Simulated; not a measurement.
# A defect in a wire: (3,3) C nanotube, Au placed on top of one C, part 3 of 5

Aim: how much does this defect scatter, and at which energies?

DFT PBE, plane waves, PAW; relaxation of a wire's period (the session's first sound run).

So far. Step 2 (Relaxation of atoms and period): The cell's length comes to 2.466 Å with spin left out. Step 3 (Bands of the perfect wire): At the computed energy nearest the Fermi level there are 2 channels a spin, and the thermal average gives 1.99 G₀.

**4. Relaxing the junction**

This step: DFT PBE, plane waves, PAW; relaxation of a junction in a wire, ends held.

System of this step: (3,3) C nanotube, Au placed on top of one C. The cell holds 109 atoms: 108 C and 1 Au. Its edges and angles: a = 10.868 Å, b = 10.806 Å, c = 22.198 Å, α = 90.0°, β = 90.0°, γ = 90.0°. Regions: held atoms, 72 atoms (72 C); free atoms, 37 atoms (36 C and 1 Au). Vacuum lies along a and b. The structure's axis is c.

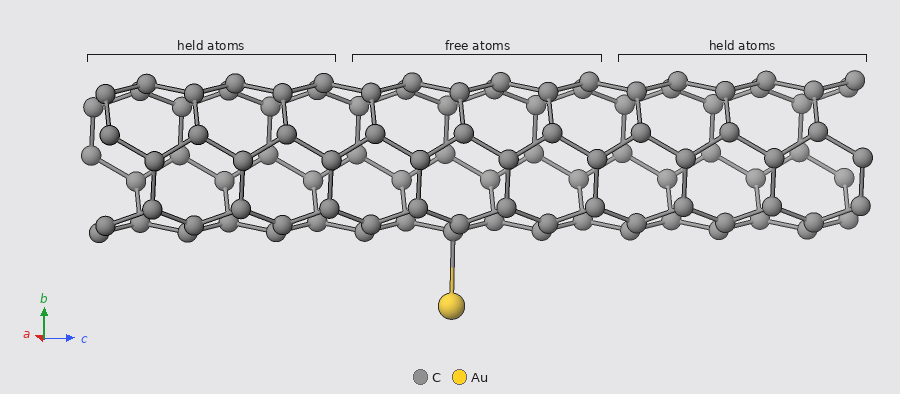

The cell of this step (carbon grey, gold yellow).

37 atoms at the defect are free to relax, while 72 stay where the perfect wire has them, so that the ends still repeat as a lead. The cutoff is set under the files' recommended one to save time.

File input.yaml:

```yaml
crystal:
  lattice:
    - [10.868, 0.0, 0.0]
    - [0.0, 10.806, 0.0]
    - [0.0, 0.0, 22.1983374737]
  atoms:
    - { symbol: C, position: [0.648270349, 0.62532147, 0.0] }
    - { symbol: C, position: [0.693514287, 0.500080886, 0.0] }
    - { symbol: C, position: [0.306485713, 0.499919114, 0.055555556] }
    - { symbol: C, position: [0.351729651, 0.37467853, 0.055555556] }
    - { symbol: C, position: [0.466301161, 0.691757203, 0.055555556] }
    - { symbol: C, position: [0.596808737, 0.668744024, 0.055555556] }
    - { symbol: C, position: [0.596793604, 0.331410617, 0.055555556] }
    - { symbol: C, position: [0.681870799, 0.433551834, 0.055555556] }
    - { symbol: C, position: [0.318129201, 0.566448166, 0.0] }
    - { symbol: C, position: [0.403206396, 0.668589383, 0.0] }
    - { symbol: C, position: [0.403191263, 0.331255976, 0.0] }
    - { symbol: C, position: [0.533698839, 0.308242797, 0.0] }
    - { symbol: C, position: [0.648270349, 0.62532147, 0.111111111] }
    - { symbol: C, position: [0.693514287, 0.500080886, 0.111111111] }
    - { symbol: C, position: [0.306485713, 0.499919114, 0.166666667] }
    - { symbol: C, position: [0.351729651, 0.37467853, 0.166666667] }
    - { symbol: C, position: [0.466301161, 0.691757203, 0.166666667] }
    - { symbol: C, position: [0.596808737, 0.668744024, 0.166666667] }
    - { symbol: C, position: [0.596793604, 0.331410617, 0.166666667] }
    - { symbol: C, position: [0.681870799, 0.433551834, 0.166666667] }
    - { symbol: C, position: [0.318129201, 0.566448166, 0.111111111] }
    - { symbol: C, position: [0.403206396, 0.668589383, 0.111111111] }
    - { symbol: C, position: [0.403191263, 0.331255976, 0.111111111] }
    - { symbol: C, position: [0.533698839, 0.308242797, 0.111111111] }
    - { symbol: C, position: [0.648270349, 0.62532147, 0.222222222] }
    - { symbol: C, position: [0.693514287, 0.500080886, 0.222222222] }
    - { symbol: C, position: [0.306485713, 0.499919114, 0.277777778] }
    - { symbol: C, position: [0.351729651, 0.37467853, 0.277777778] }
    - { symbol: C, position: [0.466301161, 0.691757203, 0.277777778] }
    - { symbol: C, position: [0.596808737, 0.668744024, 0.277777778] }
[... 73 atom lines left out ...]
    - { symbol: C, position: [0.681870799, 0.433551834, 0.944444444] }
    - { symbol: C, position: [0.318129201, 0.566448166, 0.888888889] }
    - { symbol: C, position: [0.403206396, 0.668589383, 0.888888889] }
    - { symbol: C, position: [0.403191263, 0.331255976, 0.888888889] }
    - { symbol: C, position: [0.533698839, 0.308242797, 0.888888889] }
    - { symbol: Au, position: [0.5675737, 0.115036311, 0.444444444], spin: 0.4 }
magnetization:
  spin_polarized: true
kpoints:
  mp_grid: { grid: [1, 1, 2] }
scf:
  occupations: { method: fermi_dirac, width: 0.1 }
hamiltonian:
  xc: pbe
relax:
  constraints:
    - { sites: [0, 1, 2, 3, 4, 5, 6, 7, 8, 9, 10, 11, 12, 13, 14, 15, 16, 17, 18, 19, 20, 21, 22, 23, 24, 25, 26, 27, 28, 29, 30, 31, 32, 33, 34, 35, 72, 73, 74, 75, 76, 77, 78, 79, 80, 81, 82, 83, 84, 85, 86, 87, 88, 89, 90, 91, 92, 93, 94, 95, 96, 97, 98, 99, 100, 101, 102, 103, 104, 105, 106, 107] }
  f_tol: 0.06
  max_steps: 35
basis:
  ecutwfc: "350 eV"
```

Started as:

```
> dft run input.yaml --threads 4 --pin off --max-ram 16384MiB --backend cpu --events-out ev --progress --plain --runs-dir out
```

Numbers of over 12 decimals in the logs are rounded to 6 here.

Log:

```text
[...]
Warning: crystal.symmetry: narrowed to the stabiliser of the relax constraints — unitary ops 2 → 1; lowered at sites 26, 27, 28, 29, 30, 31, 62, 63, 64, 65, 66, 67 (the operations that carried what is held of a site onto what its image site leaves free; the constrained walk keeps no symmetry that its constraints do not admit)
[...]
Crystal: 109 atoms, lattice volume = 2606.964 Å³
Basis set: ecut = 350 eV, 38787 PW (Γ), exchange–correlation on 144×144×288 points (8 copies of the dense FFT grid, shifted against one another)
Bands: 335, of which v1, the nominal top of the filled ones, is band 226 counted from 1 (225 counted from 0)
Symmetry: 1 space group operations
k-points: 2
[...]
Starting moments: Σ|m| = 0.4 μB on 1 of 109 sites
[...]
SCF iter   1: F=—  HF=-40253.789930 eV  |F-HF|=—  |Δ(HF+E_count)|=         —  Δρ=4.55e-2 (↑4.27e-2 ↓4.55e-2)  dr2=3.82e2  dr2_m=2.38e-1  M=1.113 μB ∫|m|=1.280 μB  β_m=1.00  ethr=3.10e-3  ⟨swp⟩=7.0  Hψ=6635  notcnv=0  defer=224
[...]
spin=Collinear: LDOS preconditioning applied to the charge; magnetization (m = ρ↑ − ρ↓) channel mixes plain (no charge-response kernel on spin).
SCF iter   2: F=—  HF=-40216.066887 eV  |F-HF|=—  |Δ(HF+E_count)|=    3.77e1  Δρ=3.04e-2 (↑2.61e-2 ↓3.04e-2)  dr2=1.57e2  dr2_m=4.82e-1  M=1.971 μB ∫|m|=2.342 μB  β_m=1.00  ethr=3.10e-3  ⟨swp⟩=3.0  Hψ=2716  notcnv=0  defer=252
[...]
SCF iter  10: F=—  HF=-40194.000611 eV  |F-HF|=—  |Δ(HF+E_count)|=   1.49e-2  Δρ=2.07e-3 (↑2.07e-3 ↓1.40e-3)  dr2=6.20e-2  dr2_m=6.96e-2  M=0.243 μB ∫|m|=0.382 μB  β_m=0.30  ethr=6.18e-5  ⟨swp⟩=2.2  Hψ=2513  notcnv=0  defer=294
[...]
spin-set hold released at iteration 10 (site moments contracting): the magnetisation degrees of freedom join the quasi-Newton model from the next iteration; the mixer history was flushed
SCF iter  11: F=—  HF=-40194.013240 eV  |F-HF|=—  |Δ(HF+E_count)|=   1.26e-2  Δρ=1.45e-3 (↑1.45e-3 ↓1.09e-3)  dr2=2.16e-2  dr2_m=3.69e-2  M=0.220 μB ∫|m|=0.361 μB  β_m=0.65  ethr=1.37e-5  ⟨swp⟩=1.8  Hψ=1105  notcnv=0  defer=294
[...]
SCF iter  21: F=-40194.033440 eV  HF=-40194.033440 eV  |F-HF|=2.50e-7  |Δ(HF+E_count)|=   1.40e-6  Δρ=2.34e-6 (↑2.34e-6 ↓2.28e-6)  dr2=3.91e-7  dr2_m=6.49e-8  M=0.001 μB ∫|m|=0.009 μB  ethr=1.62e-10  ⟨swp⟩=2.0  Hψ=2260  notcnv=0
WARN: the starting moments were not kept: the SCF closed with an absolute magnetisation of 8.8e-3 μB, where they sum to 0.4 μB in size (1 site). That is at most 0.1 of that sum. Measured as dr2_m measures the in/out step, that magnetisation stands 6.5e-7 eV from none, at or under the dr2_threshold of 9.0e-5 eV: it is no larger than a step whose dr2_m would equal this threshold. The system may hold no moment; this SCF [...]
SCF 1 converged in 21 iterations: F = -40194.033440 eV  dr2 = 3.91e-7
[...]
relax step   1: F+E_penalty+E_count = -40194.03343980 eV  Δ(F+E_penalty+E_count) = +0.000e0 eV  max|allowed force component| = 2.117e0 eV/Å  Δτ_max = 0.0000 Å  (21 SCF iters, dr2 threshold 9.00e-5 eV, accepted)
[...]
Starting moments: Σ|m| = 0.4 μB on 1 of 109 sites; this step starts from the density that it was given
[...]
SCF iter   1: F=—  HF=-40194.409368 eV  |F-HF|=—  |Δ(HF+E_count)|=         —  Δρ=2.18e-3 (↑1.99e-3 ↓2.18e-3)  dr2=3.29e-1  dr2_m=8.67e-3  M=0.007 μB ∫|m|=0.037 μB  β_m=0.30  ethr=5.81e-5  ⟨swp⟩=2.0  Hψ=5100  notcnv=0  defer=283
eigensolver tolerance schedule calibrated: the retry pair's looser diagonalisation under-reported the residual by θ = 0.20 (0.12/decade); ethr = c·dr2/N_el runs at the constant in force after the calibration composes with the one it found (an armed cap, an earlier calibration), c = 7.1e-2
[...]
SCF iter   2: F=—  HF=-40194.361764 eV  |F-HF|=—  |Δ(HF+E_count)|=   4.76e-2  Δρ=1.41e-3 (↑1.26e-3 ↓1.41e-3)  dr2=1.06e-1  dr2_m=4.54e-3  M=0.008 μB ∫|m|=0.032 μB  β_m=0.48  ethr=5.20e-5  ⟨swp⟩=2.0  Hψ=1492  notcnv=0  defer=283
[...]
SCF iter   7: F=-40194.351047 eV  HF=-40194.351048 eV  |F-HF|=1.49e-6  |Δ(HF+E_count)|=   8.67e-6  Δρ=5.60e-6 (↑4.91e-6 ↓5.60e-6)  dr2=2.99e-6  dr2_m=1.54e-7  M=0.002 μB ∫|m|=0.008 μB  ethr=3.05e-9  ⟨swp⟩=1.5  Hψ=3396  notcnv=0
the starting moments were not kept: the SCF closed with an absolute magnetisation of 8.4e-3 μB, where they sum to 0.4 μB in size (1 site). That is at most 0.1 of that sum. Measured as dr2_m measures the in/out step, that magnetisation stands 8.2e-7 eV from none, at or under the dr2_threshold of 1.0e-4 eV: it is no larger than a step whose dr2_m would equal this threshold.
SCF 2 converged in 7 iterations: F = -40194.351047 eV  dr2 = 2.99e-6
relax step   2: F+E_penalty+E_count = -40194.35104691 eV  Δ(F+E_penalty+E_count) = -3.176e-1 eV  max|allowed force component| = 1.190e0 eV/Å  Δτ_max = 0.1984 Å  (7 SCF iters, dr2 threshold 1.00e-4 eV, accepted)
SCF iter   1: F=—  HF=-40194.466884 eV  |F-HF|=—  |Δ(HF+E_count)|=         —  Δρ=1.43e-3 (↑1.43e-3 ↓1.39e-3)  dr2=1.29e-1  dr2_m=3.35e-3  M=0.005 μB ∫|m|=0.024 μB  β_m=0.30  ethr=3.13e-4  ⟨swp⟩=5.0  Hψ=3776  notcnv=0  defer=302
[...]
SCF iter   6: F=-40194.434347 eV  HF=-40194.434348 eV  |F-HF|=4.62e-7  |Δ(HF+E_count)|=   1.13e-5  Δρ=8.28e-6 (↑8.28e-6 ↓7.39e-6)  dr2=9.85e-6  dr2_m=2.62e-7  M=0.001 μB ∫|m|=0.006 μB  ethr=1.24e-8  ⟨swp⟩=2.0  Hψ=3923  notcnv=0
[...]
SCF 3 converged in 6 iterations: F = -40194.434347 eV  dr2 = 9.85e-6
relax step   3: F+E_penalty+E_count = -40194.43434726 eV  Δ(F+E_penalty+E_count) = -8.330e-2 eV  max|allowed force component| = 3.950e-1 eV/Å  Δτ_max = 0.1215 Å  (6 SCF iters, dr2 threshold 8.85e-5 eV, accepted)
[...]
relax step   4: F+E_penalty+E_count = -40194.45797242 eV  Δ(F+E_penalty+E_count) = -2.363e-2 eV  max|allowed force component| = 2.621e-1 eV/Å  Δτ_max = 0.1332 Å  (7 SCF iters, dr2 threshold 1.72e-5 eV, accepted)
[...]
relax step   5: F+E_penalty+E_count = -40194.46261805 eV  Δ(F+E_penalty+E_count) = -4.646e-3 eV  max|allowed force component| = 1.272e-1 eV/Å  Δτ_max = 0.1996 Å  (8 SCF iters, dr2 threshold 7.57e-6 eV, accepted)
[...]
relax step   6: F+E_penalty+E_count = -40194.46726779 eV  Δ(F+E_penalty+E_count) = -4.650e-3 eV  max|allowed force component| = 3.059e-2 eV/Å  Δτ_max = 0.0604 Å  (7 SCF iters, dr2 threshold 3.81e-6 eV, accepted)
[...]
SCF iter   4: F=-40194.467268 eV  HF=-40194.467268 eV  |F-HF|=4.37e-11  |Δ(HF+E_count)|=   7.33e-9  Δρ=8.45e-8 (↑8.45e-8 ↓6.73e-8)  dr2=2.76e-10  dr2_m=1.01e-10  M=-0.000 μB ∫|m|=0.000 μB  ethr=1.00e-12  ⟨swp⟩=1.0  Hψ=3383  notcnv=0
[...]
SCF 7 converged in 4 iterations: F = -40194.467268 eV  dr2 = 2.76e-10
relax step   7: F+E_penalty+E_count = -40194.46726782 eV  Δ(F+E_penalty+E_count) = -2.751e-8 eV  max|allowed force component| = 3.065e-2 eV/Å  Δτ_max = 0.0000 Å  (4 SCF iters, accepted)
SCF converged after 4 iterations
Magnetization: -0.0000 μB (225.5000 up, 225.5000 down)
Absolute magnetization: 0.0002 μB (∫|ρ↑−ρ↓|, with the PAW one-centre terms)
[...]
Per-site moments (μB) at R_I (Å): [(5.269622091773174e-7, 0.591165), (-5.504308766207973e-7, 0.591147), (-6.366536385777729e-7, 0.591147), (6.164472239626874e-7, 0.591165), (6.648502379390848e-7, 0.591152), (-5.694135144118355e-7, 0.591165), (-5.717919099084027e-7, 0.591152), (5.545814360441061e-7, 0.591147), (6.072995997871862e-7, 0.591147), (-6.904499624153118e-7, 0.591152), (-6.300679370395052e-7, 0.591165), (5.44 [...]
Free energy (F): -40194.467268 eV
[...]
Internal energy: -40194.184779 eV  (E = F + TS)
E sigma→0 (E₀):  -40194.326024 eV
Entropy (-TS):   -0.282489 eV (-2.592 meV/atom)
Fermi energy:    0.104841 eV
[...]
--- Forces (eV/Å), atoms counted from 1 ---
  atom   1  C     -0.01771590     0.01771766    -0.00840706
  atom   2  C      0.00479552    -0.01577341    -0.00599894
  atom   3  C      0.00393551    -0.00076593     0.00899866
  atom   4  C      0.01213546    -0.00055244     0.02916777
  atom   5  C     -0.04558569    -0.00695281     0.07704560
  atom   6  C      0.03585478    -0.00355767     0.01291895
  atom   7  C     -0.00578732    -0.00617584     0.00218343
  atom   8  C      0.00531828     0.01261465     0.01265641
  atom   9  C      0.00638103    -0.00789050    -0.01655837
  atom  10  C     -0.00176137     0.00115087    -0.03653442
  atom  11  C     -0.00276412    -0.00570377    -0.02207196
  atom  12  C      0.00742519     0.00403840    -0.00855018
  atom  13  C     -0.00786200     0.03471154    -0.00944076
  atom  14  C      0.01612232    -0.02651693    -0.00159075
  atom  15  C     -0.00601909    -0.02523706    -0.13187260
  atom  16  C      0.01401848     0.02185338    -0.03522867
  atom  17  C      0.01313163    -0.02737201     0.02971369
  atom  18  C     -0.02044371     0.00186325    -0.03533650
  atom  19  C     -0.00385633    -0.00492692    -0.06396624
  atom  20  C      0.01872246     0.00546604    -0.01539030
  atom  21  C     -0.04211975    -0.05505055     0.04564829
  atom  22  C      0.02297592     0.06741024    -0.07518218
  atom  23  C     -0.04953173    -0.00458801    -0.00799978
  atom  24  C      0.04697125    -0.00213458     0.02781773
  atom  25  C      0.00478592    -0.03951904     0.05172750
  atom  26  C      0.00240482     0.03405048    -0.00895593
  atom  27  C     -0.06989202     0.23190172    -0.07171242
  atom  28  C      0.05273237    -0.22206275     0.21208969
  atom  29  C      0.00384033     0.08923310    -0.07282145
  atom  30  C      0.00629610     0.00715717    -0.03881114
  atom  31  C     -0.03696896    -0.13543040    -0.23158155
  atom  32  C      0.03971619    -0.00240860     0.04344292
  atom  33  C     -0.00942055    -0.06301748     0.20043010
  atom  34  C      0.03002601     0.03295015    -0.00208912
  atom  35  C      0.05473816    -0.00544840    -0.05498977
  atom  36  C     -0.06327007     0.09878747    -0.01417569
  atom  37  C     -0.00003475     0.00435268     0.01351212
  atom  38  C      0.00434427    -0.00829641     0.00584387
  atom  39  C     -0.00867902     0.00501872    -0.01726468
  atom  40  C      0.00780782    -0.00223103    -0.01226923
[...]
atom  98  C      0.00129482    -0.00931305     0.00530303
  atom  99  C     -0.02302192     0.02156955     0.00323607
  atom 100  C      0.00962480    -0.02519158     0.00289101
  atom 101  C     -0.03917487    -0.00075000     0.00254572
  atom 102  C      0.04213172     0.01486111     0.00384614
  atom 103  C     -0.00884539    -0.02307678     0.00254977
  atom 104  C      0.01287943     0.01451759     0.00296674
  atom 105  C      0.01113287    -0.00360709     0.01474162
  atom 106  C     -0.00498897    -0.00475279     0.03619689
  atom 107  C      0.00417047    -0.00609499     0.02087409
  atom 108  C      0.00132299     0.00624818     0.00809517
  atom 109  Au     0.00393988     0.00765512    -0.00028568
  max |Σ_I F_I| component: 1.42e-5 eV/Å
--- Relaxed structure (7 steps of the walk, 7 accepted, 0 SCFs on fresh bases) ---
  F+E_penalty+E_count = -40194.46726782 eV   max|allowed force component| = 3.065e-2 eV/Å
  atoms:
    - { symbol: C, position: [0.648270349, 0.625321, -5.963300807537657e-11] }
    - { symbol: C, position: [0.693514287, 0.500080886, -5.963300807537657e-11] }
    - { symbol: C, position: [0.306485713, 0.499919, 0.055556] }
    - { symbol: C, position: [0.351729651, 0.374679, 0.055556] }
    - { symbol: C, position: [0.466301161, 0.691757, 0.055556] }
    - { symbol: C, position: [0.596808737, 0.668744024, 0.055556] }
    - { symbol: C, position: [0.596793604, 0.331410617, 0.055556] }
    - { symbol: C, position: [0.681870799, 0.433552, 0.055556] }
    - { symbol: C, position: [0.318129201, 0.566448166, -5.963300807537657e-11] }
    - { symbol: C, position: [0.403206396, 0.668589, -5.963300807537657e-11] }
    - { symbol: C, position: [0.403191263, 0.331255976, -5.963300807537657e-11] }
    - { symbol: C, position: [0.533698839, 0.308243, -5.963300807537657e-11] }
    - { symbol: C, position: [0.648270349, 0.625321, 0.111111] }
    - { symbol: C, position: [0.693514287, 0.500080886, 0.111111] }
    - { symbol: C, position: [0.306485713, 0.499919, 0.166667] }
    - { symbol: C, position: [0.351729651, 0.374679, 0.166667] }
    - { symbol: C, position: [0.466301161, 0.691757, 0.166667] }
    - { symbol: C, position: [0.596808737, 0.668744024, 0.166667] }
    - { symbol: C, position: [0.596793604, 0.331410617, 0.166667] }
    - { symbol: C, position: [0.681870799, 0.433552, 0.166667] }
    - { symbol: C, position: [0.318129201, 0.566448166, 0.111111] }
    - { symbol: C, position: [0.403206396, 0.668589, 0.111111] }
    - { symbol: C, position: [0.403191263, 0.331255976, 0.111111] }
    - { symbol: C, position: [0.533698839, 0.308243, 0.111111] }
    - { symbol: C, position: [0.648270349, 0.625321, 0.222222] }
    - { symbol: C, position: [0.693514287, 0.500080886, 0.222222] }
    - { symbol: C, position: [0.306485713, 0.499919, 0.277778] }
    - { symbol: C, position: [0.351729651, 0.374679, 0.277778] }
    - { symbol: C, position: [0.466301161, 0.691757, 0.277778] }
    - { symbol: C, position: [0.596808737, 0.668744024, 0.277778] }
    - { symbol: C, position: [0.596793604, 0.331410617, 0.277778] }
    - { symbol: C, position: [0.681870799, 0.433552, 0.277778] }
    - { symbol: C, position: [0.318129201, 0.566448166, 0.222222] }
    - { symbol: C, position: [0.403206396, 0.668589, 0.222222] }
    - { symbol: C, position: [0.403191263, 0.331255976, 0.222222] }
    - { symbol: C, position: [0.533698839, 0.308243, 0.222222] }
    - { symbol: C, position: [0.647451, 0.624674, 0.333382] }
    - { symbol: C, position: [0.691335, 0.499163, 0.333341] }
    - { symbol: C, position: [0.308424, 0.500883, 0.389104] }
    - { symbol: C, position: [0.355560, 0.376561, 0.389403] }
[...]
- { symbol: C, position: [0.648270349, 0.625321, 0.888889] }
    - { symbol: C, position: [0.693514287, 0.500080886, 0.888889] }
    - { symbol: C, position: [0.306485713, 0.499919, 0.944444] }
    - { symbol: C, position: [0.351729651, 0.374679, 0.944444] }
    - { symbol: C, position: [0.466301161, 0.691757, 0.944444] }
    - { symbol: C, position: [0.596808737, 0.668744024, 0.944444] }
    - { symbol: C, position: [0.596793604, 0.331410617, 0.944444] }
    - { symbol: C, position: [0.681870799, 0.433552, 0.944444] }
    - { symbol: C, position: [0.318129201, 0.566448166, 0.888889] }
    - { symbol: C, position: [0.403206396, 0.668589, 0.888889] }
    - { symbol: C, position: [0.403191263, 0.331255976, 0.888889] }
    - { symbol: C, position: [0.533698839, 0.308243, 0.888889] }
    - { symbol: Au, position: [0.541119, 0.090392, 0.444458] }
```

Wall time 10 min (4 threads of Arm Neoverse V1, shared host); peak memory 10 GiB; 40 min of CPU time.

The steps of the relaxation:

```csv
step,energy less that of the first step (eV),largest force component (eV/Å)
1,0.0000,2.1168
2,-0.3176,1.1902
3,-0.4009,0.3950
4,-0.4245,0.2621
5,-0.4292,0.1272
6,-0.4338,0.0306
7,-0.4338,0.0306
```

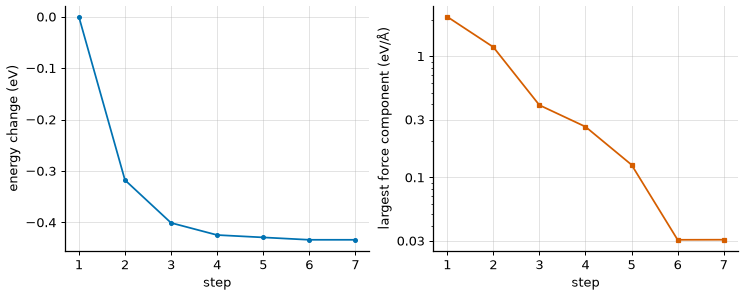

Energy and largest force along the relaxation.

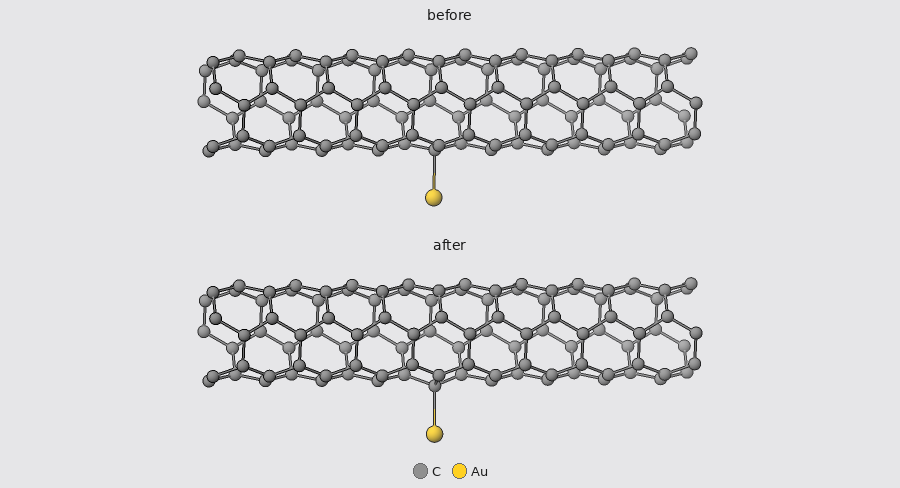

The structure before and after the relaxation, drawn at the same scale.

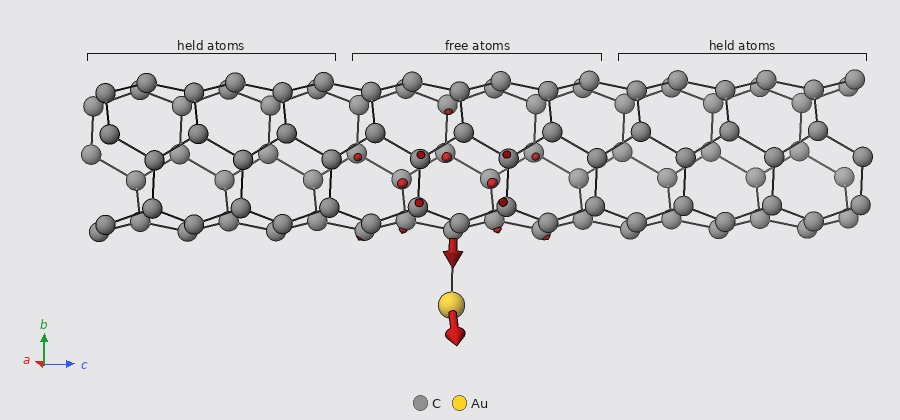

Displacements in the relaxation, exaggerated; the longest in the cell stands for 0.39 Å.

The atoms that moved most (Å):

```csv
atom,dx,dy,dz,length
Au109,-0.288,-0.266,0.000,0.392
C60,0.022,-0.257,0.001,0.258
C56,-0.069,-0.024,0.005,0.073
C44,-0.068,-0.023,-0.003,0.072
C50,-0.062,-0.022,0.001,0.066
C52,0.045,0.022,-0.011,0.052
C55,0.002,-0.048,0.016,0.050
C43,0.001,-0.046,-0.014,0.048
```

This step gave:

```
energy at zero smearing : -40194.3260 eV
```

The largest force component on a free atom ends at 0.031 eV/Å, under the limit of 0.06. Au ends nearest to C at 2.10 Å.

(Part 3 of 5 ends here.)

[Logs are printed without paths, hosts, clocks, repeated set-up lines and the standing remarks that a program may print on its own settings, such as how far it seeks lower states.]

[Hosts, paths, dates, database ids (printed as entryN), source tags and the programs' standing remarks are cut or masked in the printed files.]
